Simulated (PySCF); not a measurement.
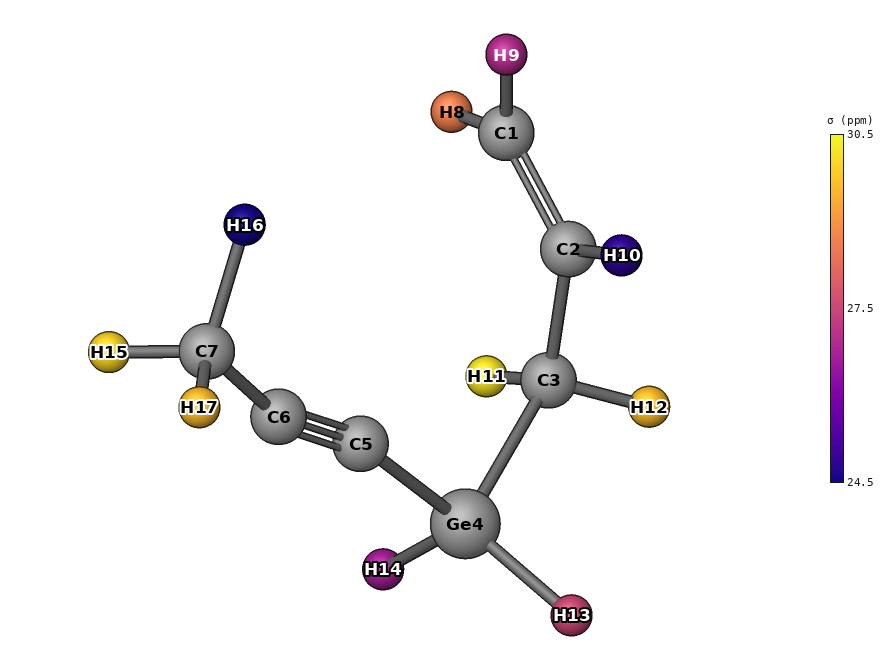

Atoms are coloured by their isotropic NMR shieldings (H only, the others grey). Geometry: a frame of a GFN2-xTB molecular-dynamics simulation, not a minimum. Method: GIAO PBE0/pcSseg-1 NMR shielding, non-relativistic, gas phase (PySCF 2.14.0).

Which H atom is the most shielded (lowest chemical shift)?

H11 (30.20 ppm).

Which H atom is the least shielded (highest chemical shift)?

H16 (24.58 ppm).

How wide is the range of H shifts?

5.62 ppm.

List the isotropic NMR shieldings of the H atoms.

```csv
atom,σ (ppm)
H8,28.64
H9,26.98
H10,24.85
H11,30.20
H12,29.70
H13,27.55
H14,26.69
H15,29.98
H16,24.58
H17,29.64
```

The PBE0/pcSseg-1 NMR shielding run behind this (17 atoms in its input) needed 89 s of wall time on one thread (processor not recorded).
